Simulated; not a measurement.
Run report: LiAlF4, geometry relaxation (part 1 of 2)

System: LiAlF4 (12 atoms in the cell).
Method: DFT PBE, scalar-relativistic, plane waves, PAW, no spin polarisation.

The structure was made by a generator, so it may or may not be a known phase. Figures and captions count atoms from 1; the log counts them from 0 in places.

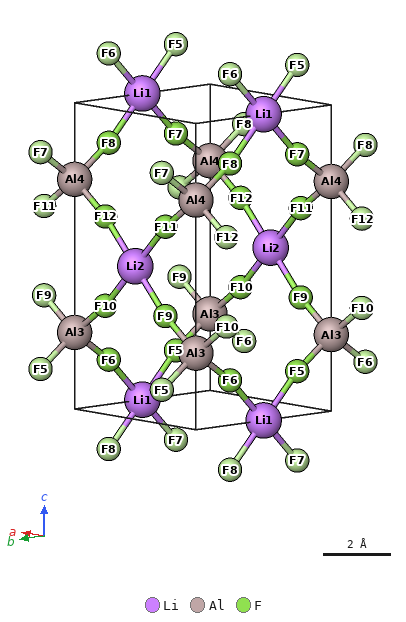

The starting structure (ball-and-stick view of the cell of the calculation, seen at an oblique angle; neighbours outside the cell are drawn fainter; atoms are numbered from 1 in the order of the input).

### Results in brief

| quantity | value |
| --- | --- |
| outcome | converged |
| space group (tolerance 0.01 Å) | P4₂/mmc (131) |
| electrons treated | 68 |
| free energy | −7968.2562 eV |
| Fermi energy | −4.629 eV |
| gap on the k-point mesh | 6.66 eV |
| pressure | 0.00 GPa |
| final volume | 284.26 Å³ |
| largest force (length of the vector) at the end | under 0.001 eV/Å |
| final cell | a = 5.506 Å, b = 5.506 Å, c = 9.377 Å, α = 90.00°, β = 90.00°, γ = 90.00° |
| hardware | 4 threads of Arm Neoverse V1, 24 GiB of memory available, shared host |
| wall time | 21 s (CPU time 83 s) |
| peak memory | 0.72 GiB |

### Input file
```yaml
crystal:
  lattice:
    - [5.5024022, 0.0, 0.0]
    - [0.0, 5.5024022, 0.0]
    - [0.0, 0.0, 9.3819364]
  atoms:
    - { symbol: Li, position: [0.0, 0.5, 0.0] }
    - { symbol: Li, position: [0.5, 0.0, 0.5] }
    - { symbol: Al, position: [0.0, 0.0, 0.25] }
    - { symbol: Al, position: [0.0, 0.0, 0.75] }
    - { symbol: F, position: [0.0, 0.251871, 0.145865] }
    - { symbol: F, position: [0.0, 0.748129, 0.145865] }
    - { symbol: F, position: [0.0, 0.251871, 0.854135] }
    - { symbol: F, position: [0.0, 0.748129, 0.854135] }
    - { symbol: F, position: [0.251871, 0.0, 0.354135] }
    - { symbol: F, position: [0.748129, 0.0, 0.354135] }
    - { symbol: F, position: [0.251871, 0.0, 0.645865] }
    - { symbol: F, position: [0.748129, 0.0, 0.645865] }
basis:
  ecutwfc: 420
kpoints:
  mp_grid: { grid: [4, 4, 4] }
hamiltonian:
  xc: pbe
scf:
  occupations: { method: fixed }
output:
  forces: true
  stress: true
  eigenvalues: true
relax:
  adjacent_minimum: "off"
  f_tol: 0.001
  max_steps: 60
  cell: { stress_tol: 0.01 }
```

Launch command:
```bash
dft run input.yaml --threads 4 --pin off --max-ram 8192MiB --backend cpu --events-out ev --progress --plain --runs-dir out
```

### Log
```
Engine: dft, aarch64-unknown-linux-gnu
Pseudopotentials: kind: paw
Pseudopotential: Li, paw, valence charge 3, recommended cutoff 420 eV (normal), Li.paw
Pseudopotential: Al, paw, valence charge 3, recommended cutoff 420 eV (normal), Al.paw
Pseudopotential: F, paw, valence charge 7, recommended cutoff 420 eV (normal), F.paw
Functional definition: PBE
  parameter kappa = 0.804
  parameter beta = 0.06672455060314922
  exchange = pbe_x(kappa = kappa, mu = beta*pi^2/3)
  correlation = pbe_c(beta = beta)
Crystal: 12 atoms, lattice volume = 284.052 Å³
Basis set: ecut = 420 eV, 5539 PW (Γ), exchange–correlation on 80×80×128 points (8 copies of the dense FFT grid, shifted against one another)
Bands: 46, of which v1, the nominal top of the filled ones, is band 34 counted from 1 (33 counted from 0)
Symmetry: 16 space group operations
Space group: P42/mmc (ITA 131), of the structure as read, at distance tolerance 6.6e-5 Å
k-points: 18 of 64
Non-local potential: Li, projectors of the file, l = 0: 3, l = 1: 2, l = 2: 1
Non-local potential: Al, projectors of the file, l = 0: 2, l = 1: 2, l = 2: 1
Non-local potential: F, projectors of the file, l = 0: 2, l = 1: 2, l = 2: 1
PAW form: soft (Blöchl's): semilocal exchange-correlation on the pseudo side does not see the compensation charge
PAW one-centre angular grid: Li, 110 points (default); XC on 64 Gauss nodes
PAW one-centre angular grid: Al, 110 points (default); XC on 64 Gauss nodes
PAW one-centre angular grid: F, 110 points (default); XC on 64 Gauss nodes
Initial density: superposition of atomic densities (neutral atoms: chi_scale 0, normalization atom), corrected by the library's trained network
Initial wavefunctions: pseudopotential atomic-orbital guess
Functional: x = pbe(κ = 0.804, μ = 0.2195149727645171), c = pbe(β = 0.06672455060314922)
SCF iter   1: F=—  HF=-7968.244064 eV  |F-HF|=—  |Δ(HF+E_count)|=         —  Δρ=8.06e-4  dr2=3.65e-3  ethr=1.77e-3  ⟨swp⟩=5.0  Hψ=3060  notcnv=0  defer=164
preconditioner: auto → Resta (q_TF=auto, 2.150 Å⁻¹)  ε∞=2.1  [insulator: Δε(μ)=6.798 eV  Ē_g=16.865 eV  n_scr=46 (ndim 8)  ℏωp=17.6 eV  f_vac=0.483  ε∞_Penn≈2.1  vacuum switching on, ρ_ref=2.1e-2 e/Å³]
SCF iter   2: F=—  HF=-7968.251338 eV  |F-HF|=—  |Δ(HF+E_count)|=   7.27e-3  Δρ=4.22e-4  dr2=1.02e-3  ethr=5.37e-6  ⟨swp⟩=3.0  Hψ=1439  notcnv=0  defer=179
SCF iter   3: F=—  HF=-7968.257382 eV  |F-HF|=—  |Δ(HF+E_count)|=   6.04e-3  Δρ=4.35e-4  dr2=3.06e-4  ethr=1.50e-6  ⟨swp⟩=3.9  Hψ=1250  notcnv=0  defer=179
SCF iter   4: F=—  HF=-7968.257288 eV  |F-HF|=—  |Δ(HF+E_count)|=   9.38e-5  Δρ=5.74e-5  dr2=8.65e-6  ethr=4.50e-7  ⟨swp⟩=2.0  Hψ=1177  notcnv=0  defer=176
SCF iter   5: F=—  HF=-7968.256101 eV  |F-HF|=—  |Δ(HF+E_count)|=   1.19e-3  Δρ=1.50e-5  dr2=4.36e-7  ethr=1.27e-8  ⟨swp⟩=2.0  Hψ=1472  notcnv=0  defer=169
SCF iter   6: F=-7968.256100 eV  HF=-7968.256100 eV  |F-HF|=7.99e-9  |Δ(HF+E_count)|=   3.17e-7  Δρ=2.84e-6  dr2=1.55e-8  ethr=1.47e-10  ⟨swp⟩=12.7  Hψ=4649  notcnv=0
SCF 1 converged in 6 iterations: F = -7968.256100 eV  dr2 = 1.55e-8
  greatest PAW one-centre occupation: 1.000 electrons in one spin orbital (limit 2), on the Li atom at site 1 (counted from 0), in its partial waves of l = 0
relax step   1: F+E_penalty+E_count = -7968.25610028 eV  Δ(F+E_penalty+E_count) = +0.000e0 eV  max|allowed force component| = 2.420e-5 eV/Å  Δτ_max = 0.0000 Å  P = +0.013 GPa  Ω = 284.052 Å³  (6 SCF iters, dr2 threshold 1.00e-7 eV, accepted)
Crystal: 12 atoms, lattice volume = 284.156 Å³
Initial density: handed on by an earlier stage of this run
Initial wavefunctions: those handed on with the density
iter 1 solved again at ethr=6.28e-9 eV; its pass at ethr=3.10e-3 eV (dr2=4.27e-6 eV) is discarded
SCF iter   1: F=—  HF=-7968.257082 eV  |F-HF|=—  |Δ(HF+E_count)|=         —  Δρ=4.03e-5  dr2=2.39e-6  ethr=6.28e-9  ⟨swp⟩=2.0  Hψ=2988  notcnv=0  defer=115
preconditioner: auto → Resta (q_TF=auto, 2.150 Å⁻¹)  ε∞=2.1  [insulator: Δε(μ)=6.657 eV  Ē_g=16.749 eV  n_scr=46 (ndim 8)  ℏωp=17.6 eV  f_vac=0.483  ε∞_Penn≈2.1  vacuum switching on, ρ_ref=2.0e-2 e/Å³]
SCF iter   2: F=—  HF=-7968.255904 eV  |F-HF|=—  |Δ(HF+E_count)|=   1.18e-3  Δρ=1.96e-5  dr2=4.30e-7  ethr=3.51e-9  ⟨swp⟩=2.0  Hψ=1357  notcnv=0  defer=154
SCF iter   3: F=—  HF=-7968.255904 eV  |F-HF|=—  |Δ(HF+E_count)|=   8.70e-8  Δρ=5.36e-6  dr2=6.01e-8  ethr=6.33e-10  ⟨swp⟩=2.9  Hψ=1479  notcnv=0  defer=160
SCF iter   4: F=—  HF=-7968.255904 eV  |F-HF|=—  |Δ(HF+E_count)|=   7.69e-9  Δρ=1.42e-6  dr2=3.28e-9  ethr=8.83e-11  ⟨swp⟩=2.0  Hψ=1133  notcnv=0  defer=160
SCF iter   5: F=-7968.255904 eV  HF=-7968.255904 eV  |F-HF|=1.66e-10  |Δ(HF+E_count)|=  9.17e-10  Δρ=4.08e-7  dr2=2.65e-10  ethr=1.98e-12  ⟨swp⟩=8.4  Hψ=3905  notcnv=0
SCF 2 converged in 5 iterations: F = -7968.255904 eV  dr2 = 2.65e-10
relax step   2: F+E_penalty+E_count = -7968.25590407 eV  Δ(F+E_penalty+E_count) = +1.962e-4 eV  max|allowed force component| = 1.065e-3 eV/Å  Δτ_max = 0.0004 Å  P = +0.007 GPa  Ω = 284.156 Å³  energy of the carried Pulay correction = -2.177e-4 eV  (5 SCF iters, dr2 threshold 1.35e-9 eV, accepted)
Crystal: 12 atoms, lattice volume = 284.246 Å³
iter 1 solved again at ethr=4.05e-9 eV; its pass at ethr=3.10e-3 eV (dr2=2.75e-6 eV) is discarded
SCF iter   1: F=—  HF=-7968.256899 eV  |F-HF|=—  |Δ(HF+E_count)|=         —  Δρ=2.86e-5  dr2=1.81e-6  ethr=4.05e-9  ⟨swp⟩=2.0  Hψ=2988  notcnv=0  defer=115
preconditioner: auto → Resta (q_TF=auto, 2.150 Å⁻¹)  ε∞=2.1  [insulator: Δε(μ)=6.657 eV  Ē_g=16.748 eV  n_scr=46 (ndim 8)  ℏωp=17.6 eV  f_vac=0.484  ε∞_Penn≈2.1  vacuum switching on, ρ_ref=2.0e-2 e/Å³]
SCF iter   2: F=—  HF=-7968.255722 eV  |F-HF|=—  |Δ(HF+E_count)|=   1.18e-3  Δρ=1.42e-5  dr2=3.37e-7  ethr=2.66e-9  ⟨swp⟩=2.0  Hψ=1357  notcnv=0  defer=148
SCF iter   3: F=—  HF=-7968.255722 eV  |F-HF|=—  |Δ(HF+E_count)|=   1.65e-8  Δρ=4.04e-6  dr2=4.07e-8  ethr=4.96e-10  ⟨swp⟩=2.9  Hψ=1423  notcnv=0  defer=154
SCF iter   4: F=—  HF=-7968.255722 eV  |F-HF|=—  |Δ(HF+E_count)|=  8.19e-10  Δρ=1.15e-6  dr2=2.22e-9  ethr=5.99e-11  ⟨swp⟩=2.0  Hψ=1145  notcnv=0  defer=154
SCF iter   5: F=-7968.255722 eV  HF=-7968.255722 eV  |F-HF|=1.51e-10  |Δ(HF+E_count)|=  9.99e-10  Δρ=3.81e-7  dr2=2.42e-10  ethr=1.00e-12  ⟨swp⟩=7.9  Hψ=4005  notcnv=0
SCF 3 converged in 5 iterations: F = -7968.255722 eV  dr2 = 2.42e-10
  greatest PAW one-centre occupation: 1.000 electrons in one spin orbital (limit 2), on the Li atom at site 0 (counted from 0), in its partial waves of l = 0
relax step   3: F+E_penalty+E_count = -7968.25572196 eV  Δ(F+E_penalty+E_count) = +1.821e-4 eV  max|allowed force component| = 1.053e-3 eV/Å  Δτ_max = 0.0001 Å  P = +0.001 GPa  Ω = 284.246 Å³  energy of the carried Pulay correction = -4.061e-4 eV  (5 SCF iters, dr2 threshold 3.57e-10 eV, accepted)
Crystal: 12 atoms, lattice volume = 284.258 Å³
iter 1 solved again at ethr=1.31e-7 eV; its pass at ethr=3.10e-3 eV (dr2=8.90e-5 eV) is discarded
SCF iter   1: F=—  HF=-7968.256741 eV  |F-HF|=—  |Δ(HF+E_count)|=         —  Δρ=2.55e-4  dr2=9.10e-5  ethr=1.31e-7  ⟨swp⟩=2.0  Hψ=2842  notcnv=0  defer=164
preconditioner: auto → Resta (q_TF=auto, 2.150 Å⁻¹)  ε∞=2.1  [insulator: Δε(μ)=6.659 eV  Ē_g=16.747 eV  n_scr=46 (ndim 8)  ℏωp=17.6 eV  f_vac=0.483  ε∞_Penn≈2.1  vacuum switching on, ρ_ref=2.0e-2 e/Å³]
SCF iter   2: F=—  HF=-7968.255524 eV  |F-HF|=—  |Δ(HF+E_count)|=   1.22e-3  Δρ=1.18e-4  dr2=1.88e-5  ethr=1.31e-7  ⟨swp⟩=2.0  Hψ=1177  notcnv=0  defer=160
SCF iter   3: F=—  HF=-7968.255517 eV  |F-HF|=—  |Δ(HF+E_count)|=   7.76e-6  Δρ=1.74e-5  dr2=4.17e-7  ethr=2.76e-8  ⟨swp⟩=2.0  Hψ=1145  notcnv=0  defer=115
SCF iter   4: F=—  HF=-7968.255517 eV  |F-HF|=—  |Δ(HF+E_count)|=   2.56e-7  Δρ=1.01e-5  dr2=1.60e-7  ethr=6.13e-10  ⟨swp⟩=2.0  Hψ=1289  notcnv=0  defer=115
SCF iter   5: F=—  HF=-7968.255517 eV  |F-HF|=—  |Δ(HF+E_count)|=   4.06e-8  Δρ=1.15e-6  dr2=1.37e-9  ethr=2.35e-10  ⟨swp⟩=2.2  Hψ=1207  notcnv=0  defer=115
SCF iter   6: F=-7968.255517 eV  HF=-7968.255517 eV  |F-HF|=1.13e-10  |Δ(HF+E_count)|=   1.54e-9  Δρ=2.52e-7  dr2=6.72e-11  ethr=1.00e-12  ⟨swp⟩=8.3  Hψ=4199  notcnv=0
SCF 4 converged in 6 iterations: F = -7968.255517 eV  dr2 = 6.72e-11
relax step   4: F+E_penalty+E_count = -7968.25551692 eV  Δ(F+E_penalty+E_count) = +2.050e-4 eV  max|allowed force component| = 1.324e-2 eV/Å  Δτ_max = 0.0035 Å  P = -0.020 GPa  Ω = 284.258 Å³  energy of the carried Pulay correction = -4.303e-4 eV  (6 SCF iters, dr2 threshold 6.93e-11 eV, rejected (line search))
Crystal: 12 atoms, lattice volume = 284.257 Å³
iter 1 solved again at ethr=1.07e-7 eV; its pass at ethr=3.10e-3 eV (dr2=7.30e-5 eV) is discarded
SCF iter   1: F=—  HF=-7968.256905 eV  |F-HF|=—  |Δ(HF+E_count)|=         —  Δρ=2.32e-4  dr2=7.36e-5  ethr=1.07e-7  ⟨swp⟩=2.1  Hψ=2717  notcnv=0  defer=160
preconditioner: auto → Resta (q_TF=auto, 2.150 Å⁻¹)  ε∞=2.1  [insulator: Δε(μ)=6.659 eV  Ē_g=16.750 eV  n_scr=46 (ndim 8)  ℏωp=17.6 eV  f_vac=0.483  ε∞_Penn≈2.1  vacuum switching on, ρ_ref=2.0e-2 e/Å³]
SCF iter   2: F=—  HF=-7968.255711 eV  |F-HF|=—  |Δ(HF+E_count)|=   1.19e-3  Δρ=1.07e-4  dr2=1.52e-5  ethr=1.07e-7  ⟨swp⟩=2.0  Hψ=1177  notcnv=0  defer=157
SCF iter   3: F=—  HF=-7968.255703 eV  |F-HF|=—  |Δ(HF+E_count)|=   8.13e-6  Δρ=2.87e-5  dr2=1.23e-6  ethr=2.24e-8  ⟨swp⟩=2.0  Hψ=1145  notcnv=0  defer=115
SCF iter   4: F=—  HF=-7968.255702 eV  |F-HF|=—  |Δ(HF+E_count)|=   6.30e-7  Δρ=7.96e-6  dr2=8.59e-8  ethr=1.81e-9  ⟨swp⟩=2.0  Hψ=1261  notcnv=0  defer=115
SCF iter   5: F=—  HF=-7968.255702 eV  |F-HF|=—  |Δ(HF+E_count)|=   3.10e-9  Δρ=1.54e-6  dr2=3.93e-9  ethr=1.26e-10  ⟨swp⟩=3.0  Hψ=1383  notcnv=0  defer=115
SCF iter   6: F=—  HF=-7968.255702 eV  |F-HF|=—  |Δ(HF+E_count)|=  7.76e-10  Δρ=1.93e-7  dr2=6.23e-11  ethr=5.78e-12  ⟨swp⟩=2.0  Hψ=1048  notcnv=0  defer=115
SCF iter   7: F=-7968.255702 eV  HF=-7968.255702 eV  |F-HF|=7.28e-12  |Δ(HF+E_count)|=  7.19e-11  Δρ=2.20e-8  dr2=6.86e-13  ethr=1.00e-12  ⟨swp⟩=10.3  Hψ=4574  notcnv=0
SCF 5 converged in 7 iterations: F = -7968.255702 eV  dr2 = 6.86e-13
relax step   5: F+E_penalty+E_count = -7968.25570190 eV  Δ(F+E_penalty+E_count) = +2.006e-5 eV  max|allowed force component| = 2.521e-4 eV/Å  Δτ_max = 0.0003 Å  P = +0.001 GPa  Ω = 284.257 Å³  energy of the carried Pulay correction = -4.282e-4 eV  (7 SCF iters, accepted)
Initial wavefunctions: pseudopotential atomic-orbital guess (no wavefunctions were taken with the density)
iter 1 solved again at ethr=9.51e-8 eV; its pass at ethr=3.10e-3 eV (dr2=6.46e-5 eV) is discarded
SCF iter   1: F=—  HF=-7968.257344 eV  |F-HF|=—  |Δ(HF+E_count)|=         —  Δρ=1.57e-5  dr2=8.23e-8  ethr=9.51e-8  ⟨swp⟩=3.0  Hψ=4831  notcnv=0  defer=180
preconditioner: auto → Resta (q_TF=auto, 2.150 Å⁻¹)  ε∞=2.1  [insulator: Δε(μ)=6.656 eV  Ē_g=16.765 eV  n_scr=46 (ndim 8)  ℏωp=17.6 eV  f_vac=0.484  ε∞_Penn≈2.1  vacuum switching on, ρ_ref=2.0e-2 e/Å³]
SCF iter   2: F=—  HF=-7968.256161 eV  |F-HF|=—  |Δ(HF+E_count)|=   1.18e-3  Δρ=8.32e-6  dr2=4.56e-8  ethr=1.21e-10  ⟨swp⟩=3.3  Hψ=1731  notcnv=0  defer=179
SCF iter   3: F=—  HF=-7968.256163 eV  |F-HF|=—  |Δ(HF+E_count)|=   2.19e-6  Δρ=5.45e-6  dr2=8.33e-9  ethr=6.71e-11  ⟨swp⟩=2.0  Hψ=1174  notcnv=0  defer=180
SCF iter   4: F=—  HF=-7968.256169 eV  |F-HF|=—  |Δ(HF+E_count)|=   5.94e-6  Δρ=5.29e-7  dr2=1.20e-10  ethr=1.23e-11  ⟨swp⟩=2.9  Hψ=1498  notcnv=0  defer=180
SCF iter   5: F=—  HF=-7968.256169 eV  |F-HF|=—  |Δ(HF+E_count)|=   9.61e-8  Δρ=1.99e-7  dr2=4.29e-11  ethr=1.00e-12  ⟨swp⟩=2.0  Hψ=1105  notcnv=0  defer=180
SCF iter   6: F=-7968.256169 eV  HF=-7968.256169 eV  |F-HF|=1.09e-11  |Δ(HF+E_count)|=   1.07e-9  Δρ=5.96e-8  dr2=3.65e-12  ethr=1.00e-12  ⟨swp⟩=13.0  Hψ=5324  notcnv=0
SCF 6 converged in 6 iterations: F = -7968.256169 eV  dr2 = 3.65e-12
relax step   6: F+E_penalty+E_count = -7968.25616914 eV  Δ(F+E_penalty+E_count) = -4.672e-4 eV  max|allowed force component| = 2.653e-4 eV/Å  Δτ_max = 0.0000 Å  P = +0.004 GPa  Ω = 284.257 Å³  stress off target by 6.14e-3 GPa  SCF on the basis re-selected at this cell (its energy is not comparable with the rows above)  (6 SCF iters)
```

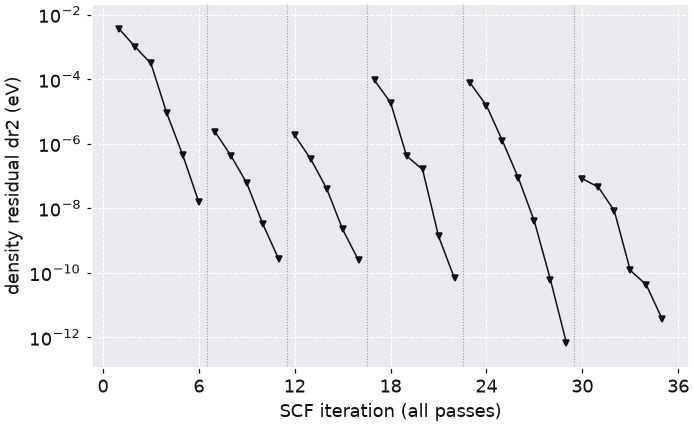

Convergence of the self-consistent field: density residual dr2 against the SCF iteration. The dotted lines part the SCF passes of the relaxation: geometry steps, rejected trials and re-solves on a re-selected basis. The 6 passes take 5 to 7 iterations each, 35 in all.
